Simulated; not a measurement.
# Sb3P2: candidate structures, part 3 of 4

2 trial structures of Sb3P2 are relaxed, then compared.

DFT PBE, scalar-relativistic, plane waves, PAW. The steps go on from the part before.

## 6. A loose first relaxation (candidate B)

input.yaml

```yaml
crystal:
  lattice:
    - [1.9536702391, 1.1279520384, 9.0562525684]
    - [-1.9536702391, 1.1279520384, 9.0562525684]
    - [0.0, -2.2559040768, 9.0562525684]
  atoms:
    - { symbol: Sb, position: [0.0, 0.0, 0.0] }
    - { symbol: Sb, position: [0.2095, 0.2095, 0.2095] }
    - { symbol: Sb, position: [0.7905, 0.7905, 0.7905] }
    - { symbol: P, position: [0.4, 0.4, 0.4] }
    - { symbol: P, position: [0.6, 0.6, 0.6] }
basis:
  ecutwfc: 420
kpoints:
  mp_grid: { grid: [6, 6, 6] }
hamiltonian:
  xc: pbe
scf:
  occupations: { method: gaussian, width: 0.1 }
  lower_state_search: "off"
output:
  forces: true
  stress: true
  eigenvalues: true
relax:
  adjacent_minimum: "off"
  f_tol: 0.04
  max_steps: 70
  cell: { stress_tol: 0.4 }
```

Launch:

```sh
$ dft run input.yaml --threads 1 --pin off --max-ram 2560MiB --backend cpu --events-out ev --progress --plain --runs-dir out
```

Log:

```text
Warning: RAYON_NUM_THREADS=1 ignored (pool sized by the plan → 1); use --threads N
basis.fft_grid_basis auto: the FFT boxes are laid along the combinations [[1, 0, -1], [0, 1, -1], [0, 0, 1]] of the cell's own vectors, 3.907, 3.907 and 9.333 Å long. The dense box has 27×27×64 points. Along the cell's own vectors, as sized, it would have 64×64×64, 5.62 times as many. Of the 12 symmetry operations that the crystal satisfies within crystal.symmetry.tolerance (time reversal apart; of a slab, those that keep its plane) the dense box along the cell's own vectors carries 12, and the one as laid loses 8 of those. basis.fft_grid_basis: typed keeps the cell's own vectors: state it where this run's energies or levels are differenced outside the engine with another run's, or held beside a run that keeps those vectors.
Engine: dft, aarch64-unknown-linux-gnu
Pseudopotentials: kind: paw
Pseudopotential: Sb, paw, valence charge 15, recommended cutoff 420 eV (normal), Sb.paw
Pseudopotential: P, paw, valence charge 5, recommended cutoff 420 eV (normal), P.paw
Functional definition: PBE
  parameter kappa = 0.804
  parameter beta = 0.06672455060314922
  exchange = pbe_x(kappa = kappa, mu = beta*pi^2/3)
  correlation = pbe_c(beta = beta)
Crystal: 5 atoms, lattice volume = 119.741 Å³
Basis set: ecut = 420 eV, 2347 PW (Γ), FFT grids on a1−a3, a2−a3, a3, exchange–correlation on 54×54×128 points (8 copies of the dense FFT grid, shifted against one another)
Bands: 33, of which v1, the nominal top of the filled ones, is band 28 counted from 1 (27 counted from 0)
Symmetry: 12 space group operations
Space group: R-3m (ITA 166), of the structure as read, at distance tolerance 4.9e-5 Å
k-points: 32 of 216
Non-local potential: Sb, projectors of the file, l = 0: 2, l = 1: 2, l = 2: 2, l = 3: 2
Non-local potential: P, projectors of the file, l = 0: 2, l = 1: 2, l = 2: 2
PAW form: soft (Blöchl's): semilocal exchange-correlation on the pseudo side does not see the compensation charge
PAW one-centre angular grid: Sb, 590 points (default); XC on 64 Gauss nodes
PAW one-centre angular grid: P, 110 points (default); XC on 64 Gauss nodes
Initial density: superposition of atomic densities (neutral atoms: chi_scale 0, normalization atom), corrected by the library's trained network
Initial wavefunctions: pseudopotential atomic-orbital guess
Functional: x = pbe(κ = 0.804, μ = 0.2195149727645171), c = pbe(β = 0.06672455060314922)
SCF iter   1: F=—  HF=-20963.911223 eV  |F-HF|=—  |Δ(HF+E_count)|=         —  Δρ=1.66e-3  dr2=1.01e-2  ethr=1.77e-3  ⟨swp⟩=7.7  Hψ=4823  notcnv=0
preconditioner: auto → Kerker (q_TF=auto, 2.397 Å⁻¹)  [metal: Δε(μ)=0.048 eV  Ē_g=7.746 eV  σ=0.100 eV  W_gap=0.27  n_scr=30 (ndim 8)  ℏωp=17.0 eV  f_vac=0.000  D(μ)=3.01/eV (n_scr^D=24)]
SCF iter   2: F=—  HF=-20963.907948 eV  |F-HF|=—  |Δ(HF+E_count)|=   3.27e-3  Δρ=8.04e-4  dr2=2.67e-3  ethr=1.84e-5  ⟨swp⟩=2.4  Hψ=2202  notcnv=0
SCF iter   3: F=—  HF=-20963.907862 eV  |F-HF|=—  |Δ(HF+E_count)|=   8.62e-5  Δρ=3.87e-4  dr2=8.31e-4  ethr=4.85e-6  ⟨swp⟩=1.5  Hψ=1075  notcnv=0
SCF iter   4: F=—  HF=-20963.907804 eV  |F-HF|=—  |Δ(HF+E_count)|=   5.84e-5  Δρ=1.64e-4  dr2=8.34e-5  ethr=1.51e-6  ⟨swp⟩=2.0  Hψ=1180  notcnv=0
SCF iter   5: F=—  HF=-20963.907795 eV  |F-HF|=—  |Δ(HF+E_count)|=   8.82e-6  Δρ=5.25e-5  dr2=4.24e-6  ethr=1.52e-7  ⟨swp⟩=3.0  Hψ=2125  notcnv=0
SCF iter   6: F=—  HF=-20963.907796 eV  |F-HF|=—  |Δ(HF+E_count)|=   1.34e-6  Δρ=1.40e-5  dr2=1.82e-7  ethr=7.71e-9  ⟨swp⟩=2.0  Hψ=1425  notcnv=0
SCF iter   7: F=-20963.907796 eV  HF=-20963.907796 eV  |F-HF|=2.64e-9  |Δ(HF+E_count)|=   6.14e-8  Δρ=2.74e-6  dr2=1.10e-8  ethr=1.82e-10  ⟨swp⟩=9.1  Hψ=5471  notcnv=0
SCF 1 converged in 7 iterations: F = -20963.907796 eV  dr2 = 1.10e-8
relax step   1: F+E_penalty+E_count = -20963.90779624 eV  Δ(F+E_penalty+E_count) = +0.000e0 eV  max|allowed force component| = 4.110e-1 eV/Å  Δτ_max = 0.0000 Å  P = +0.117 GPa  Ω = 119.741 Å³  (7 SCF iters, dr2 threshold 1.00e-7 eV, accepted)
Crystal: 5 atoms, lattice volume = 118.064 Å³
Basis set: ecut = 420 eV, 2305 PW (Γ), FFT grids on a1−a3, a2−a3, a3, exchange–correlation on 54×54×128 points (8 copies of the dense FFT grid, shifted against one another)
Initial density: handed on by an earlier stage of this run
Initial wavefunctions: those handed on with the density
iter 1 solved again at ethr=1.27e-5 eV; its pass at ethr=3.10e-3 eV (dr2=6.98e-3 eV) is discarded
SCF iter   1: F=—  HF=-20963.945089 eV  |F-HF|=—  |Δ(HF+E_count)|=         —  Δρ=2.71e-3  dr2=6.65e-3  ethr=1.27e-5  ⟨swp⟩=2.2  Hψ=6054  notcnv=0
preconditioner: auto → Kerker (q_TF=auto, 2.402 Å⁻¹)  [metal: Δε(μ)=0.051 eV  Ē_g=7.808 eV  σ=0.100 eV  W_gap=0.27  n_scr=30 (ndim 8)  ℏωp=17.1 eV  f_vac=0.000  D(μ)=3.73/eV (n_scr^D=30)]
SCF iter   2: F=—  HF=-20963.945308 eV  |F-HF|=—  |Δ(HF+E_count)|=   2.18e-4  Δρ=1.72e-3  dr2=2.90e-3  ethr=1.21e-5  ⟨swp⟩=1.1  Hψ=1060  notcnv=0
SCF iter   3: F=—  HF=-20963.945544 eV  |F-HF|=—  |Δ(HF+E_count)|=   2.37e-4  Δρ=1.66e-4  dr2=8.88e-5  ethr=5.27e-6  ⟨swp⟩=1.6  Hψ=1091  notcnv=0
SCF iter   4: F=—  HF=-20963.945555 eV  |F-HF|=—  |Δ(HF+E_count)|=   1.11e-5  Δρ=7.61e-5  dr2=1.93e-5  ethr=1.61e-7  ⟨swp⟩=2.1  Hψ=1310  notcnv=0
SCF iter   5: F=—  HF=-20963.945556 eV  |F-HF|=—  |Δ(HF+E_count)|=   1.25e-6  Δρ=1.94e-5  dr2=1.40e-6  ethr=3.51e-8  ⟨swp⟩=2.2  Hψ=1390  notcnv=0
SCF iter   6: F=-20963.945556 eV  HF=-20963.945556 eV  |F-HF|=3.79e-8  |Δ(HF+E_count)|=   1.27e-8  Δρ=4.90e-6  dr2=8.10e-8  ethr=9.09e-10  ⟨swp⟩=7.8  Hψ=4607  notcnv=0
SCF 2 converged in 6 iterations: F = -20963.945556 eV  dr2 = 8.10e-8
relax step   2: F+E_penalty+E_count = -20963.94555640 eV  Δ(F+E_penalty+E_count) = -3.776e-2 eV  max|allowed force component| = 1.087e-1 eV/Å  Δτ_max = 0.0678 Å  P = +0.306 GPa  Ω = 118.064 Å³  energy of the carried Pulay correction = +3.529e-4 eV  (6 SCF iters, dr2 threshold 5.00e-7 eV, accepted)
Crystal: 5 atoms, lattice volume = 119.082 Å³
Basis set: ecut = 420 eV, 2351 PW (Γ), FFT grids on a1−a3, a2−a3, a3, exchange–correlation on 54×54×128 points (8 copies of the dense FFT grid, shifted against one another)
iter 1 solved again at ethr=2.82e-6 eV; its pass at ethr=3.10e-3 eV (dr2=1.55e-3 eV) is discarded
SCF iter   1: F=—  HF=-20963.957094 eV  |F-HF|=—  |Δ(HF+E_count)|=         —  Δρ=1.13e-3  dr2=1.61e-3  ethr=2.82e-6  ⟨swp⟩=3.7  Hψ=7119  notcnv=0
preconditioner: auto → Kerker (q_TF=auto, 2.399 Å⁻¹)  [metal: Δε(μ)=0.029 eV  Ē_g=7.785 eV  σ=0.100 eV  W_gap=0.16  n_scr=30 (ndim 8)  ℏωp=17.0 eV  f_vac=0.000  D(μ)=4.18/eV (n_scr^D=36)]
SCF iter   2: F=—  HF=-20963.957014 eV  |F-HF|=—  |Δ(HF+E_count)|=   7.97e-5  Δρ=6.93e-4  dr2=6.24e-4  ethr=2.82e-6  ⟨swp⟩=1.2  Hψ=1067  notcnv=0
SCF iter   3: F=—  HF=-20963.956980 eV  |F-HF|=—  |Δ(HF+E_count)|=   3.43e-5  Δρ=1.07e-4  dr2=2.61e-5  ethr=1.13e-6  ⟨swp⟩=2.0  Hψ=1326  notcnv=0
SCF iter   4: F=—  HF=-20963.956971 eV  |F-HF|=—  |Δ(HF+E_count)|=   8.96e-6  Δρ=4.00e-5  dr2=3.64e-6  ethr=4.74e-8  ⟨swp⟩=2.0  Hψ=1373  notcnv=0
SCF iter   5: F=—  HF=-20963.956971 eV  |F-HF|=—  |Δ(HF+E_count)|=   5.18e-7  Δρ=1.30e-5  dr2=5.26e-7  ethr=6.62e-9  ⟨swp⟩=2.8  Hψ=1875  notcnv=0
SCF iter   6: F=-20963.956971 eV  HF=-20963.956972 eV  |F-HF|=2.28e-8  |Δ(HF+E_count)|=   3.20e-8  Δρ=3.22e-6  dr2=3.73e-8  ethr=9.09e-10  ⟨swp⟩=6.2  Hψ=4196  notcnv=0
SCF 3 converged in 6 iterations: F = -20963.956971 eV  dr2 = 3.73e-8
relax step   3: F+E_penalty+E_count = -20963.95697150 eV  Δ(F+E_penalty+E_count) = -1.142e-2 eV  max|allowed force component| = 1.008e-1 eV/Å  Δτ_max = 0.0379 Å  P = -0.014 GPa  Ω = 119.082 Å³  energy of the carried Pulay correction = +1.380e-4 eV  (6 SCF iters, dr2 threshold 5.00e-7 eV, accepted)
[... 10 lines left out ...]
relax step   4: F+E_penalty+E_count = -20963.97926759 eV  Δ(F+E_penalty+E_count) = -2.230e-2 eV  max|allowed force component| = 1.941e-1 eV/Å  Δτ_max = 0.0081 Å  P = -0.491 GPa  Ω = 119.929 Å³  energy of the carried Pulay correction = -3.931e-5 eV  (5 SCF iters, dr2 threshold 5.00e-7 eV, accepted)
[... 10 lines left out ...]
relax step   5: F+E_penalty+E_count = -20964.02193658 eV  Δ(F+E_penalty+E_count) = -4.267e-2 eV  max|allowed force component| = 1.207e-1 eV/Å  Δτ_max = 0.0557 Å  P = -0.429 GPa  Ω = 119.323 Å³  energy of the carried Pulay correction = +8.743e-5 eV  (5 SCF iters, dr2 threshold 5.00e-7 eV, accepted)
[... 11 lines left out ...]
relax step   6: F+E_penalty+E_count = -20963.60500316 eV  Δ(F+E_penalty+E_count) = +4.169e-1 eV  max|allowed force component| = 1.455e0 eV/Å  Δτ_max = 0.1446 Å  P = +6.901 GPa  Ω = 110.135 Å³  energy of the carried Pulay correction = +2.092e-3 eV  (6 SCF iters, dr2 threshold 5.00e-7 eV, rejected (line search))
[... 13 lines left out ...]
relax step   7: F+E_penalty+E_count = -20964.02986316 eV  Δ(F+E_penalty+E_count) = -7.927e-3 eV  max|allowed force component| = 4.043e-2 eV/Å  Δτ_max = 0.0292 Å  P = -0.107 GPa  Ω = 118.741 Å³  energy of the carried Pulay correction = +2.099e-4 eV  (8 SCF iters, accepted)
[... 8 lines left out ...]
relax step   8: F+E_penalty+E_count = -20964.03063732 eV  Δ(F+E_penalty+E_count) = -7.742e-4 eV  max|allowed force component| = 5.269e-3 eV/Å  Δτ_max = 0.0067 Å  P = +0.021 GPa  Ω = 118.550 Å³  energy of the carried Pulay correction = +2.500e-4 eV  (4 SCF iters, dr2 threshold 1.02e-7 eV, accepted)
Basis set: ecut = 420 eV, 2321 PW (Γ), FFT grids on a1−a3, a2−a3, a3, exchange–correlation on 54×54×120 points (8 copies of the dense FFT grid, shifted against one another)
Initial wavefunctions: pseudopotential atomic-orbital guess (no wavefunctions were taken with the density)
iter 1 solved again at ethr=4.95e-7 eV; its pass at ethr=3.10e-3 eV (dr2=2.72e-4 eV) is discarded
SCF iter   1: F=—  HF=-20964.030726 eV  |F-HF|=—  |Δ(HF+E_count)|=         —  Δρ=6.69e-5  dr2=6.58e-7  ethr=4.95e-7  ⟨swp⟩=3.8  Hψ=7425  notcnv=0
SCF iter   2: F=—  HF=-20964.030725 eV  |F-HF|=—  |Δ(HF+E_count)|=   1.03e-6  Δρ=3.58e-5  dr2=1.96e-7  ethr=1.20e-9  ⟨swp⟩=2.8  Hψ=2025  notcnv=0
SCF iter   3: F=—  HF=-20964.030726 eV  |F-HF|=—  |Δ(HF+E_count)|=   1.09e-6  Δρ=3.53e-6  dr2=9.21e-9  ethr=3.57e-10  ⟨swp⟩=2.3  Hψ=2009  notcnv=0
SCF iter   4: F=-20964.030726 eV  HF=-20964.030726 eV  |F-HF|=4.33e-10  |Δ(HF+E_count)|=   6.78e-9  Δρ=1.03e-6  dr2=1.31e-9  ethr=5.82e-12  ⟨swp⟩=7.8  Hψ=4540  notcnv=0
SCF 9 converged in 4 iterations: F = -20964.030726 eV  dr2 = 1.31e-9
relax step   9: F+E_penalty+E_count = -20964.03072561 eV  Δ(F+E_penalty+E_count) = -8.829e-5 eV  max|allowed force component| = 5.275e-3 eV/Å  Δτ_max = 0.0000 Å  P = +0.021 GPa  Ω = 118.550 Å³  stress off target by 5.48e-2 GPa  SCF on the basis re-selected at this cell (its energy is not comparable with the rows above)  (4 SCF iters)
basis re-selected at this cell: Δ(F+E_penalty+E_count) = -8.829e-5 eV, ΔP = +0.001 GPa vs the last step (what re-selecting the basis moved, of the pressure what is left beyond the Pulay correction that the steps carried, after the strain that the cell walked since its last selection, with what the two solves' SCF thresholds leave and, on support functions, any second-order correction that the steps lacked; it is no measure of the basis error at this ecutwfc). The dense FFT grid was sized anew with the basis: this SCF ran on 27×27×60 points, the steps before it on 27×27×64, so part of this shift can come from that change (see relax.cell in the input reference). This SCF's stress stands 5.48e-2 GPa from its target on what of the cell is left free (relax.cell.stress_tol is 4.00e-1 GPa) and its largest allowed force component is 5.27e-3 eV/Å (relax.f_tol is 4.00e-2 eV/Å): within both
SCF converged after 4 iterations
Free energy (F): -20964.030726 eV
Harris-Foulkes:  -20964.030726 eV  (|F-HF|=4.33e-10)
Internal energy: -20964.024110 eV  (E = F + TS)
E sigma→0 (E₀):  -20964.027418 eV
Entropy (-TS):   -0.006615 eV (-1.323 meV/atom)
Fermi energy:    10.264554 eV
--- Per-component energies (eV) ---
  E_band       = -452.474348
  E_kinetic    = 757.614136
  E_local      = -4873.965414  (includes V_loc(G=0)·N_el)
  E_nonlocal   = 1154.322138
  E_hartree    = 2208.315023
  E_xc         = -537.199540
  E_vxc        = -409.011834  (∫ρ·V_xc dr)
  E_paw        = -14864.581625  (= ΣΔE_a)
  E_vpaw       = -1498.062787  (= ΣTr[D̂ρ^β])
  E_aug_tail   = 0.000002  (compensation charges beyond the density's cutoff)
  E_ewald      = -4808.528831
  E_smearing   = -0.006615  (= −TS)
  E_closure    = -0.000000  (closes the sum)
  Σ components = -20964.030726   (vs F -20964.030726, Δ=0.00e0)
--- Forces (eV/Å), atoms counted from 1 ---
  atom   1  Sb    -0.00000000     0.00000000    -0.00000000
  atom   2  Sb    -0.00000000     0.00000000     0.00527486
  atom   3  Sb     0.00000000    -0.00000000    -0.00527486
  atom   4  P     -0.00000000     0.00000000    -0.00048542
  atom   5  P      0.00000000    -0.00000000     0.00048542
  max |Σ_I F_I| component: 4.92e-18 eV/Å
--- Stress (GPa, compression-positive) ---
        0.004758       0.000000      -0.000000
        0.000000       0.004758       0.000000
       -0.000000       0.000000       0.054792
  P = ⅓ Tr σ = 0.0214 GPa (0.214 kbar)
--- Band table (eV; the first three rows and the last of 32) ---
  k-point 0: bands = ["-19.0212", "-19.0167", "-19.0167", "-19.0140", "-19.0140", "-18.9851", "-18.9851", "-18.9475", "-18.9322", "-18.9322", "-18.8899", "-18.8815", "-18.8815", "-18.8434", "-18.8434", "-3.3023", "-1.6176", "-0.9584", "3.9222", "3.9366", "8.2441", "8.2441", "8.4787", "8.4787", "9.2114", "9.5832", "10.4779", "10.4779", "10.5597", "10.5597", "11.2838", "11.4461", "14.1010"]
  k-point 1: bands = ["-19.0202", "-19.0180", "-19.0165", "-19.0140", "-19.0119", "-18.9842", "-18.9795", "-18.9429", "-18.9313", "-18.9271", "-18.8926", "-18.8831", "-18.8821", "-18.8517", "-18.8434", "-2.9866", "-1.4093", "-0.6051", "3.2131", "4.0023", "6.7824", "7.2211", "7.4317", "7.8107", "8.3498", "9.2370", "9.8439", "10.5466", "11.3894", "12.3619", "12.5392", "13.0675", "13.1566"]
  k-point 2: bands = ["-19.0215", "-19.0186", "-19.0172", "-19.0125", "-19.0068", "-18.9827", "-18.9639", "-18.9407", "-18.9195", "-18.9142", "-18.9028", "-18.8885", "-18.8827", "-18.8715", "-18.8434", "-2.0587", "-0.8484", "0.3600", "1.5059", "3.2323", "4.9909", "6.7451", "6.7638", "6.8802", "7.4147", "7.9782", "9.7982", "10.3363", "11.2538", "11.8850", "12.2760", "13.2230", "13.9213"]
  k-point 31: bands = ["-19.0212", "-19.0167", "-19.0167", "-19.0138", "-19.0138", "-18.9854", "-18.9854", "-18.9475", "-18.9320", "-18.9320", "-18.8899", "-18.8816", "-18.8816", "-18.8434", "-18.8434", "-2.9813", "-2.6024", "0.8646", "1.2516", "6.0543", "8.2298", "8.2419", "8.2419", "8.5676", "8.5676", "9.6814", "9.6814", "9.9202", "10.6967", "12.3335", "12.3335", "12.5010", "12.5010"]
--- Relaxed structure (8 steps of the walk, 7 accepted, 1 SCFs on fresh bases) ---
  F+E_penalty+E_count = -20964.03072561 eV   max|allowed force component| = 5.275e-3 eV/Å   (the final SCF, on the basis selected at the relaxed cell)
  cell:  # Å, volume = 118.5504 Å³
    - [2.019161394952132, 1.1657633749129142, 8.394027407919161]
    - [-2.019161394952132, 1.1657633749129142, 8.394027407919161]
    - [-4.597681125483868e-17, -2.3315267498258283, 8.394027407919161]
  atoms:
    - { symbol: Sb, position: [2.68169736657046e-19, 2.6816973665704736e-19, 2.681697366570466e-19] }
    - { symbol: Sb, position: [0.20581928943130148, 0.20581928943130148, 0.20581928943130148] }
    - { symbol: Sb, position: [0.7941807105686983, 0.7941807105686983, 0.7941807105686983] }
    - { symbol: P, position: [0.3968306904280967, 0.3968306904280967, 0.3968306904280967] }
    - { symbol: P, position: [0.6031693095719032, 0.6031693095719032, 0.6031693095719032] }
```

Run time: 2.1 min. Hardware: 1 thread of Arm Neoverse N1, shared host; peak memory 0.41 GiB.

Relaxation path:

```csv
step,energy from step 1 (eV/cell),largest force component (eV/Å),pressure (GPa),volume (Å³)
1,0.0000,0.4110,0.12,119.74
2,-0.0378,0.1087,0.31,118.06
3,-0.0492,0.1008,-0.01,119.08
4,-0.0715,0.1941,-0.49,119.93
5,-0.1141,0.1207,-0.43,119.32
6,0.3028,1.4552,6.90,110.13
7,-0.1221,0.0404,-0.11,118.74
8,-0.1228,0.0053,0.02,118.55
9,-0.1229,0.0053,0.02,118.55
```

Step 1 is the start. Step 9 repeats the geometry before it on a plane-wave basis chosen anew for that cell, so its energy need not be comparable with the rows above. Step 6 was tried and not accepted.

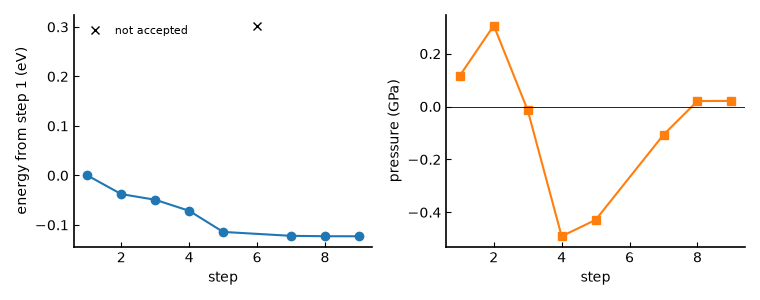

Energy and pressure along the relaxation.

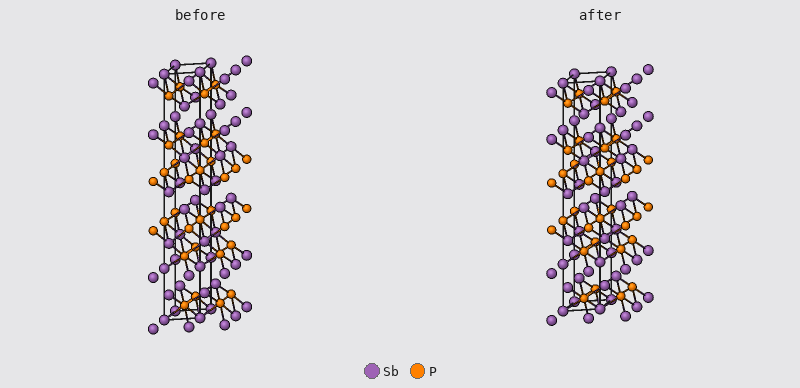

Before and after, at one scale.

Lengths and angles in the start's conventional setting:

|  | before | after | change |
| --- | --- | --- | --- |
| a (Å) | 3.907 | 4.038 | +3.4 % |
| b (Å) | 3.907 | 4.038 | +3.4 % |
| c (Å) | 27.169 | 25.182 | -7.3 % |
| volume (Å³/atom) | 23.95 | 23.71 | -1.0 % |
| shortest distance (Å) | 2.739 | 2.827 | +3.2 % |
| space group (0.01 Å) | R-3m | R-3m | same |

Forces and stress were held to the start's 12 operations: a distortion of lower symmetry was not tested.

(Part 3 of 4 ends here.)
